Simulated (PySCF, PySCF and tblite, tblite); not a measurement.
# C3H5NO: conformers and averaged spectra

Aim: find the conformers of C3H5NO (`C=CC(N)=O`), weigh them, and average their properties.

Programs: PySCF 2.14.0 with density-fitted response routines of our own, and tblite 0.8.0. All values are computed, except where a source is named. Atoms count from 0 throughout.

## 1. The molecule as given

10 atoms, charge 0, multiplicity 1; geometry from: MMFF94s geometry.

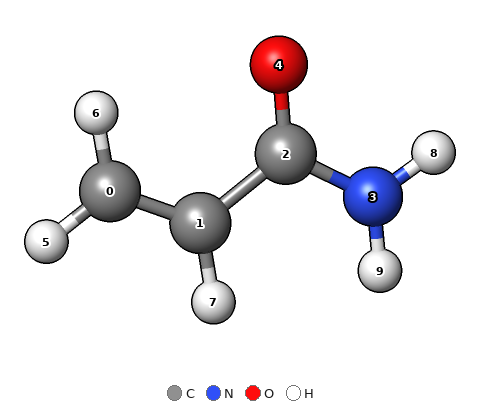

The starting geometry (carbon grey, nitrogen blue, oxygen red, hydrogen white), atoms numbered.

## 2. GFN2-xTB relaxation, conformer 1

The job: settings as JSON, then the geometry in Å.

```
{"job": {"xc": "GFN2-xTB", "basis": "xTB", "kind": "relax"}, "charge": 0, "multiplicity": 1}
C     -1.688300    -0.023000     0.636700
C     -0.364200     0.036200     0.599100
C      0.373100    -0.040700    -0.677700
N      1.714700     0.034600    -0.564200
O     -0.183900    -0.143500    -1.761500
H     -2.242500     0.028600     1.573600
H     -2.279300    -0.109900    -0.279100
H      0.219200     0.128900     1.526500
H      2.265300    -0.018800    -1.405500
H      2.194700     0.112300     0.329700
```

Started as:

```console
OMP_NUM_THREADS=1 python ens_run.py task.json out
```

The driver reads the study from task.json and runs its stages one after another.

The program printed:

```text
step      E/eV     max force
  0    -433.27199    0.893
  1    -433.28537    1.048
  2    -433.29430    0.247
  3    -433.29590    0.111
  4    -433.29667    0.097
  5    -433.29709    0.065
  6    -433.29747    0.068
  7    -433.29777    0.054
  8    -433.29794    0.036
  9    -433.29794    0.036
 10    -433.29800    0.029
 11    -433.29813    0.028
 12    -433.29818    0.037
 13    -433.29825    0.023
 14    -433.29829    0.026
 15    -433.29833    0.026
 16    -433.29836    0.024
 17    -433.29839    0.017
 18    -433.29840    0.009
 19    -433.29841    0.006
 20    -433.29841    0.004
```

The energy fell by 0.026 eV, and the atoms moved 0.02 Å (root mean square).

**GFN2-xTB relaxation, conformer 2**

The job: settings as JSON, then the geometry in Å.

```
{"job": {"xc": "GFN2-xTB", "basis": "xTB", "kind": "relax"}, "charge": 0, "multiplicity": 1}
C     -1.119700    -1.065100    -0.062100
C     -0.902000     0.256500    -0.186700
C      0.394100     0.937500     0.102600
N      1.505200     0.186100     0.104600
O      0.423800     2.150600     0.278300
H     -2.123700    -1.457600    -0.271000
H     -0.375000    -1.769200     0.254900
H     -1.696500     0.930200    -0.450900
H      1.523700    -0.811600    -0.087200
H      2.379200     0.647300     0.294900
```

The program printed:

```text
step      E/eV     max force
  0    -433.20698    1.475
  1    -433.22780    1.248
  2    -433.24735    0.241
  3    -433.24949    0.140
  4    -433.25060    0.080
  5    -433.25091    0.065
  6    -433.25115    0.051
  7    -433.25158    0.060
  8    -433.25178    0.050
  9    -433.25196    0.038
 10    -433.25196    0.038
 11    -433.25203    0.028
 12    -433.25221    0.046
 13    -433.25225    0.042
 14    -433.25232    0.040
 15    -433.25242    0.026
 16    -433.25248    0.025
 17    -433.25259    0.044
 18    -433.25269    0.049
 19    -433.25279    0.035
 20    -433.25285    0.028
 21    -433.25291    0.022
 22    -433.25296    0.032
 23    -433.25302    0.028
 24    -433.25307    0.023
 25    -433.25313    0.027
 26    -433.25322    0.042
 27    -433.25332    0.043
 28    -433.25342    0.029
 29    -433.25351    0.031
 30    -433.25359    0.028
 31    -433.25367    0.029
 32    -433.25374    0.025
 33    -433.25380    0.030
 34    -433.25390    0.037
 35    -433.25407    0.043
 36    -433.25436    0.061
 37    -433.25478    0.070
 38    -433.25529    0.055
 39    -433.25572    0.050
 40    -433.25595    0.044
 41    -433.25608    0.038
 42    -433.25620    0.035
 43    -433.25626    0.021
 44    -433.25632    0.013
 45    -433.25634    0.009
 46    -433.25635    0.009
 47    -433.25636    0.010
 48    -433.25637    0.008
 49    -433.25638    0.007
 50    -433.25639    0.006
 51    -433.25639    0.008
 52    -433.25640    0.010
 53    -433.25641    0.011
 54    -433.25642    0.009
 55    -433.25642    0.007
 56    -433.25642    0.005
 57    -433.25643    0.004
 58    -433.25643    0.005
 59    -433.25643    0.005
 60    -433.25643    0.004
```

Relaxing gained 0.049 eV and moved the atoms by 0.11 Å on average (rms).

## 3. DFT optimisation, conformer 1: PBE0-D3(BJ)/def2-SVP

The job: settings as JSON, then the geometry in Å.

```
{"job": {"kind": "geom", "xc": "PBE0", "basis": "def2-SVP", "d3": "d3bj", "grid": 1, "maxiter": 40}, "charge": 0, "multiplicity": 1}
C     -1.690890    -0.018249     0.647346
C     -0.368501     0.033079     0.609359
C      0.360808    -0.037172    -0.682777
N      1.712284     0.029094    -0.562951
O     -0.182749    -0.143483    -1.761484
H     -2.249949     0.029390     1.566113
H     -2.247124    -0.111946    -0.271173
H      0.228286     0.126960     1.506077
H      2.272851    -0.015448    -1.397339
H      2.173866     0.112428     0.324303
```

The program printed:

```text
step   0  E = -246.83778425  max force = 0.011119
step   1  E = -246.83865908  max force = 0.001614
step   2  E = -246.83865629  max force = 0.001138
step   3  E = -246.83866503  max force = 0.000313
optimisation converged
```

Run time: 8.7 s. Hardware: 1 thread of Arm Neoverse V2, shared host; peak memory 0.39 GiB.

Relaxing gained 0.024 eV and moved the atoms by 0.02 Å on average (rms).

## 4. DFT optimisation, conformer 2: PBE0-D3(BJ)/def2-SVP

The job: settings as JSON, then the geometry in Å.

```
{"job": {"kind": "geom", "xc": "PBE0", "basis": "def2-SVP", "d3": "d3bj", "grid": 1, "maxiter": 40}, "charge": 0, "multiplicity": 1}
C     -1.131000    -1.041157    -0.020332
C     -0.884926     0.242330    -0.227786
C      0.380050     0.941492     0.125681
N      1.502822     0.182806     0.075977
O      0.405229     2.111241     0.444811
H     -2.087822    -1.476914    -0.255494
H     -0.405338    -1.710053     0.414185
H     -1.649969     0.901462    -0.613203
H      1.495216    -0.762435    -0.259689
H      2.384619     0.615882     0.293323
```

The program printed:

```text
step   0  E = -246.83477361  max force = 0.010656
step   1  E = -246.83584224  max force = 0.001623
step   2  E = -246.83585439  max force = 0.001012
step   3  E = -246.83586170  max force = 0.000956
step   4  E = -246.83586783  max force = 0.000523
step   5  E = -246.83587508  max force = 0.000383
optimisation converged
```

It took 12 s on 1 thread of Arm Neoverse V2, shared host; peak memory 0.39 GiB.

Relaxing gained 0.030 eV and moved the atoms by 0.04 Å on average (rms).

## 5. Shieldings, conformer 1: wB97X-D/pcSseg-1 in chloroform

The job: settings as JSON, then the geometry in Å.

```
{"job": {"xc": "wB97X-D", "basis": "pcSseg-1", "solvent": "chloroform", "kind": "nmr", "pop": true}, "charge": 0, "multiplicity": 1}
C     -1.652234     0.013750     0.726838
C     -0.320490     0.064998     0.702335
C      0.406103    -0.009921    -0.602716
N      1.760679     0.062344    -0.500230
O     -0.164624    -0.125065    -1.669204
H     -2.217475     0.064851     1.659934
H     -2.196863    -0.081826    -0.217331
H      0.259052     0.161498     1.626968
H      2.307674     0.016476    -1.349207
H      2.233784     0.153317     0.385848
```

The program printed:

```text
coarse grid: 8512 points
cycle   1  E = -247.0168750622  dE =  8.281e-01  |g| = 8.536e-01  |ddm| = 2.767e+00
cycle   2  E = -246.8916615124  dE =  1.252e-01  |g| = 1.239e+00  |ddm| = 1.694e+00
cycle   3  E = -247.1586533475  dE = -2.670e-01  |g| = 8.191e-02  |ddm| = 1.046e+00
cycle   4  E = -247.1598518361  dE = -1.198e-03  |g| = 4.285e-02  |ddm| = 7.197e-02
cycle   5  E = -247.1602167463  dE = -3.649e-04  |g| = 7.595e-03  |ddm| = 2.975e-02
cycle   6  E = -247.1602337526  dE = -1.701e-05  |g| = 2.788e-03  |ddm| = 9.658e-03
cycle   7  E = -247.1602365456  dE = -2.793e-06  |g| = 7.341e-04  |ddm| = 4.560e-03
final grid: 82688 points
cycle   8  E = -247.1998583016  dE = -9.359e-05  |g| = 5.918e-03  |ddm| = 3.062e-02
cycle   9  E = -247.1998586349  dE = -3.333e-07  |g| = 6.498e-03  |ddm| = 8.085e-03
cycle  10  E = -247.1998664129  dE = -7.778e-06  |g| = 7.405e-04  |ddm| = 3.759e-03
cycle  11  E = -247.1998665131  dE = -1.001e-07  |g| = 5.328e-04  |ddm| = 8.425e-04
cycle  12  E = -247.1998665702  dE = -5.713e-08  |g| = 8.091e-05  |ddm| = 7.463e-04
cycle  13  E = -247.1998665732  dE = -2.998e-09  |g| = 3.630e-05  |ddm| = 1.472e-04
cycle  14  E = -247.1998665739  dE = -7.245e-10  |g| = 1.040e-05  |ddm| = 9.845e-05
converged SCF energy = -247.1998665739

GIAO shielding tensors (ppm)
atom      isotropic    diamagn.    paramagn.     s11        s22        s33       span
  0 C       43.469     254.103    -210.634    -86.347     43.083    173.671    260.018
  1 C       47.446     259.219    -211.772    -72.117     70.945    143.511    215.628
  2 C       16.464     244.669    -228.205    -69.960     22.000     97.351    167.311
  3 N      145.339     323.985    -178.647     50.265    150.721    235.030    184.766
  4 O      -14.296     404.241    -418.536   -258.345   -144.318    359.777    618.122
  5 H       25.120      28.624      -3.504     22.321     24.902     28.137      5.816
  6 H       24.459      30.342      -5.883     21.140     23.788     28.449      7.309
  7 H       25.223      32.149      -6.926     22.997     23.789     28.882      5.884
  8 H       26.564      29.855      -3.291     22.571     23.047     34.073     11.502
  9 H       26.162      31.784      -5.622     21.789     24.897     31.801     10.013
```

Run time: 7 s. Hardware: 1 thread of Arm Neoverse V2, shared host; peak memory 0.56 GiB.

This run: HOMO -9.63 eV, LUMO 0.79 eV; dipole 4.48 D.

## 6. Single-point energy, conformer 1: PBE0/def2-TZVP in chloroform

Changed since step 5:

```diff
@@ -1,2 +1,2 @@
-{"job": {"xc": "wB97X-D", "basis": "pcSseg-1", "solvent": "chloroform", "kind": "nmr", "pop": true}, "charge": 0, "multiplicity": 1}
+{"job": {"xc": "PBE0", "basis": "def2-TZVP", "solvent": "chloroform", "kind": "sp"}, "charge": 0, "multiplicity": 1}
 C     -1.652234     0.013750     0.726838
```

The program printed:

```text
coarse grid: 8512 points
cycle   1  E = -247.0015375889  dE =  7.186e-01  |g| = 8.231e-01  |ddm| = 2.393e+00
cycle   2  E = -246.6342279852  dE =  3.673e-01  |g| = 1.604e+00  |ddm| = 3.977e+00
cycle   3  E = -247.1252638098  dE = -4.910e-01  |g| = 1.838e-01  |ddm| = 3.296e+00
cycle   4  E = -247.1318283844  dE = -6.565e-03  |g| = 6.480e-02  |ddm| = 1.340e-01
cycle   5  E = -247.1325744056  dE = -7.460e-04  |g| = 1.883e-02  |ddm| = 3.962e-02
cycle   6  E = -247.1326559404  dE = -8.153e-05  |g| = 3.144e-03  |ddm| = 1.325e-02
cycle   7  E = -247.1326579502  dE = -2.010e-06  |g| = 7.487e-04  |ddm| = 3.526e-03
final grid: 82688 points
cycle   8  E = -247.1214798792  dE = -3.420e-05  |g| = 1.083e-02  |ddm| = 5.865e-02
cycle   9  E = -247.1214286408  dE =  5.124e-05  |g| = 1.985e-02  |ddm| = 2.326e-02
cycle  10  E = -247.1215016183  dE = -7.298e-05  |g| = 1.697e-03  |ddm| = 1.812e-02
cycle  11  E = -247.1215022178  dE = -5.995e-07  |g| = 2.017e-04  |ddm| = 1.871e-03
cycle  12  E = -247.1215022234  dE = -5.687e-09  |g| = 1.381e-04  |ddm| = 2.186e-04
cycle  13  E = -247.1215022281  dE = -4.690e-09  |g| = 2.107e-05  |ddm| = 1.202e-04
cycle  14  E = -247.1215022282  dE = -9.192e-11  |g| = 8.187e-06  |ddm| = 2.222e-05
converged SCF energy = -247.1215022282
```

Run time: 5.3 s. Hardware: 1 thread of Arm Neoverse V2, shared host; peak memory 0.72 GiB.

In short: HOMO -7.66 eV, LUMO -1.07 eV; dipole 4.53 D.

## 7. Shieldings, conformer 2: wB97X-D/pcSseg-1 in chloroform

The job: settings as JSON, then the geometry in Å.

```
{"job": {"xc": "wB97X-D", "basis": "pcSseg-1", "solvent": "chloroform", "kind": "nmr", "pop": false}, "charge": 0, "multiplicity": 1}
C     -1.041256    -1.044182    -0.023957
C     -0.787521     0.250854    -0.221501
C      0.487949     0.949655     0.119292
N      1.609723     0.176465     0.139684
O      0.497560     2.134804     0.385494
H     -2.020726    -1.472820    -0.252110
H     -0.294941    -1.723490     0.400074
H     -1.563854     0.928223    -0.589278
H      1.627209    -0.741632    -0.278348
H      2.488100     0.636944     0.338289
```

The program printed:

```text
coarse grid: 8512 points
cycle   1  E = -247.0145722065  dE =  8.232e-01  |g| = 8.502e-01  |ddm| = 2.764e+00
cycle   2  E = -246.8924392418  dE =  1.221e-01  |g| = 1.230e+00  |ddm| = 1.534e+00
cycle   3  E = -247.1549061286  dE = -2.625e-01  |g| = 8.417e-02  |ddm| = 9.418e-01
cycle   4  E = -247.1561688995  dE = -1.263e-03  |g| = 4.326e-02  |ddm| = 7.316e-02
cycle   5  E = -247.1565419630  dE = -3.731e-04  |g| = 7.665e-03  |ddm| = 3.184e-02
cycle   6  E = -247.1565593437  dE = -1.738e-05  |g| = 2.887e-03  |ddm| = 9.613e-03
cycle   7  E = -247.1565622408  dE = -2.897e-06  |g| = 8.382e-04  |ddm| = 4.643e-03
final grid: 82688 points
cycle   8  E = -247.1969662890  dE = -8.998e-05  |g| = 6.052e-03  |ddm| = 2.855e-02
cycle   9  E = -247.1969660685  dE =  2.205e-07  |g| = 6.933e-03  |ddm| = 8.159e-03
cycle  10  E = -247.1969748250  dE = -8.756e-06  |g| = 7.750e-04  |ddm| = 4.043e-03
cycle  11  E = -247.1969749349  dE = -1.099e-07  |g| = 5.575e-04  |ddm| = 8.108e-04
cycle  12  E = -247.1969749972  dE = -6.225e-08  |g| = 7.197e-05  |ddm| = 6.894e-04
cycle  13  E = -247.1969749998  dE = -2.650e-09  |g| = 3.798e-05  |ddm| = 1.579e-04
cycle  14  E = -247.1969750005  dE = -6.320e-10  |g| = 1.127e-05  |ddm| = 8.313e-05
converged SCF energy = -247.1969750005

GIAO shielding tensors (ppm)
atom      isotropic    diamagn.    paramagn.     s11        s22        s33       span
  0 C       50.371     256.078    -205.707    -73.651     57.635    167.129    240.780
  1 C       41.134     256.883    -215.748    -71.284     58.575    136.112    207.396
  2 C       12.931     244.833    -231.902    -73.415     15.133     97.075    170.490
  3 N      152.445     324.913    -172.468     53.579    163.595    240.160    186.581
  4 O      -61.914     401.652    -463.566   -334.297   -177.234    325.789    660.087
  5 H       25.215      28.771      -3.557     22.931     24.674     28.038      5.107
  6 H       25.170      31.443      -6.273     21.930     24.671     28.908      6.979
  7 H       25.266      30.530      -5.264     23.536     24.008     28.254      4.718
  8 H       25.811      32.944      -7.133     21.149     25.347     30.937      9.787
  9 H       26.673      29.816      -3.143     22.662     23.070     34.287     11.625
```

Wall time 5.9 s (1 thread of Arm Neoverse V2, shared host); peak memory 0.56 GiB.

In short: HOMO -9.56 eV, LUMO 0.76 eV; dipole 4.91 D.

## 8. Single-point energy, conformer 2: PBE0/def2-TZVP in chloroform

Changed since step 7:

```diff
@@ -1,2 +1,2 @@
-{"job": {"xc": "wB97X-D", "basis": "pcSseg-1", "solvent": "chloroform", "kind": "nmr", "pop": false}, "charge": 0, "multiplicity": 1}
+{"job": {"xc": "PBE0", "basis": "def2-TZVP", "solvent": "chloroform", "kind": "sp"}, "charge": 0, "multiplicity": 1}
 C     -1.041256    -1.044182    -0.023957
```

The program printed:

```text
coarse grid: 8512 points
cycle   1  E = -247.0009103667  dE =  7.120e-01  |g| = 8.155e-01  |ddm| = 2.372e+00
cycle   2  E = -246.6449577123  dE =  3.560e-01  |g| = 1.582e+00  |ddm| = 2.799e+00
cycle   3  E = -247.1211794791  dE = -4.762e-01  |g| = 1.886e-01  |ddm| = 2.256e+00
cycle   4  E = -247.1282013147  dE = -7.022e-03  |g| = 6.473e-02  |ddm| = 1.425e-01
cycle   5  E = -247.1289496320  dE = -7.483e-04  |g| = 1.927e-02  |ddm| = 4.559e-02
cycle   6  E = -247.1290349256  dE = -8.529e-05  |g| = 3.562e-03  |ddm| = 1.450e-02
cycle   7  E = -247.1290371528  dE = -2.227e-06  |g| = 1.640e-03  |ddm| = 3.704e-03
final grid: 82688 points
cycle   8  E = -247.1191116654  dE = -3.273e-05  |g| = 1.122e-02  |ddm| = 4.766e-02
cycle   9  E = -247.1190541167  dE =  5.755e-05  |g| = 2.080e-02  |ddm| = 1.986e-02
cycle  10  E = -247.1191353916  dE = -8.127e-05  |g| = 1.736e-03  |ddm| = 1.457e-02
cycle  11  E = -247.1191359803  dE = -5.887e-07  |g| = 2.549e-04  |ddm| = 1.742e-03
cycle  12  E = -247.1191359916  dE = -1.133e-08  |g| = 1.301e-04  |ddm| = 2.415e-04
cycle  13  E = -247.1191359954  dE = -3.811e-09  |g| = 3.201e-05  |ddm| = 8.933e-05
cycle  14  E = -247.1191359957  dE = -2.297e-10  |g| = 1.103e-05  |ddm| = 3.120e-05
converged SCF energy = -247.1191359957
```

Run time: 5.1 s. Hardware: 1 thread of Arm Neoverse V2, shared host; peak memory 0.73 GiB.

In short: HOMO -7.63 eV, LUMO -1.08 eV; dipole 4.88 D.

## 9. Couplings, conformer 1: B3LYP/pcJ-1

The job: settings as JSON, then the geometry in Å.

```
{"job": {"xc": "B3LYP", "basis": "pcJ-1", "kind": "j"}, "charge": 0, "multiplicity": 1}
C     -1.652234     0.013750     0.726838
C     -0.320490     0.064998     0.702335
C      0.406103    -0.009921    -0.602716
N      1.760679     0.062344    -0.500230
O     -0.164624    -0.125065    -1.669204
H     -2.217475     0.064851     1.659934
H     -2.196863    -0.081826    -0.217331
H      0.259052     0.161498     1.626968
H      2.307674     0.016476    -1.349207
H      2.233784     0.153317     0.385848
```

The program printed:

```text
coarse grid: 8512 points
cycle   1  E = -247.1074084326  dE =  7.100e-01  |g| = 9.030e-01  |ddm| = 2.616e+00
cycle   2  E = -246.3662644093  dE =  7.411e-01  |g| = 2.089e+00  |ddm| = 3.002e+00
cycle   3  E = -247.2513962626  dE = -8.851e-01  |g| = 2.665e-01  |ddm| = 2.483e+00
cycle   4  E = -247.2645701015  dE = -1.317e-02  |g| = 1.174e-01  |ddm| = 2.401e-01
cycle   5  E = -247.2670443154  dE = -2.474e-03  |g| = 2.912e-02  |ddm| = 6.677e-02
cycle   6  E = -247.2672306511  dE = -1.863e-04  |g| = 7.226e-03  |ddm| = 2.354e-02
cycle   7  E = -247.2672419490  dE = -1.130e-05  |g| = 1.587e-03  |ddm| = 5.790e-03
cycle   8  E = -247.2672423734  dE = -4.243e-07  |g| = 8.347e-04  |ddm| = 2.034e-03
final grid: 82688 points
cycle   9  E = -247.3140764269  dE = -9.750e-05  |g| = 6.843e-03  |ddm| = 1.709e-02
cycle  10  E = -247.3140542855  dE =  2.214e-05  |g| = 1.259e-02  |ddm| = 1.187e-02
cycle  11  E = -247.3140844537  dE = -3.017e-05  |g| = 2.137e-03  |ddm| = 9.499e-03
cycle  12  E = -247.3140853151  dE = -8.615e-07  |g| = 4.068e-04  |ddm| = 1.958e-03
cycle  13  E = -247.3140853425  dE = -2.735e-08  |g| = 1.278e-04  |ddm| = 2.647e-04
cycle  14  E = -247.3140853460  dE = -3.480e-09  |g| = 1.567e-05  |ddm| = 8.399e-05
cycle  15  E = -247.3140853460  dE = -4.025e-11  |g| = 8.021e-06  |ddm| = 2.270e-05
converged SCF energy = -247.3140853460

Indirect spin-spin couplings (Hz)
  i      j    bonds     total        FC       PSO       DSO        SD
  0 C    1 C    1     77.940    87.928   -10.136     0.148         -
  0 C    2 C    2      0.420     0.138     0.280     0.002         -
  0 C    3 N    3     -1.616    -0.986    -0.332     0.039    -0.337
  0 C    4 O    3     -2.120    -1.840    -0.290     0.010         -
  0 C    5 H    1    169.103   168.462     0.132     0.509         -
  0 C    6 H    1    173.334   172.821    -0.068     0.581         -
  0 C    7 H    2     -0.435     1.394    -1.295    -0.533         -
  0 C    8 H    4      1.930     1.923     0.475    -0.468         -
  0 C    9 H    4      0.584     0.479     0.436    -0.331         -
  1 C    2 C    1     66.237    67.863    -1.931     0.305         -
  1 C    3 N    2    -13.218   -13.381     0.039     0.001     0.123
  1 C    4 O    2     -2.951    -2.766    -0.221     0.036         -
  1 C    5 H    2      0.682     2.452    -1.263    -0.507         -
  1 C    6 H    2     -3.853    -1.829    -1.600    -0.424         -
  1 C    7 H    1    161.877   160.689     0.343     0.845         -
  1 C    8 H    3      9.019     9.072     0.567    -0.621         -
  1 C    9 H    3      0.594     0.584    -0.090     0.100         -
  2 C    3 N    1    -18.407   -21.686     3.391    -0.112    -0.000
  2 C    4 O    1     28.247    15.109    13.239    -0.101         -
  2 C    5 H    3     12.625    12.677     0.342    -0.394         -
  2 C    6 H    3      7.784     7.995    -0.318     0.106         -
  2 C    7 H    2      6.857     7.114    -0.177    -0.080         -
  2 C    8 H    2     -0.337     0.840    -0.685    -0.491         -
  2 C    9 H    2      5.834     6.972    -0.602    -0.536         -
  3 N    4 O    2      0.776     2.391    -2.628    -0.023     1.036
  3 N    5 H    4     -0.501    -0.418    -0.210     0.140    -0.013
  3 N    6 H    4      0.152     0.180    -0.163     0.143    -0.007
  3 N    7 H    3      0.347     0.348    -0.008    -0.018     0.026
  3 N    8 H    1    -96.323   -93.505    -2.200    -0.307    -0.312
  3 N    9 H    1    -95.146   -92.036    -2.434    -0.306    -0.369
  4 O    7 H    3     -1.372    -1.602    -0.116     0.346         -
  4 O    8 H    3      1.323    -0.315     1.547     0.091         -
  4 O    9 H    3     -0.955    -2.401     0.976     0.470         -
  5 H    6 H    2      2.975     2.808     3.696    -3.530         -
  5 H    7 H    3     10.801    11.241     0.256    -0.697         -
  5 H    8 H    5      0.781     0.884     1.501    -1.603         -
  6 H    7 H    3     17.624    18.186     2.625    -3.187         -
  8 H    9 H    2      7.405     6.719     6.606    -5.920         -
```

It took 11 s on 1 thread of Arm Neoverse V2, shared host; peak memory 0.82 GiB.

This run: HOMO -7.16 eV, LUMO -1.22 eV; dipole 3.67 D.

(Continued in part 2 of 2.)
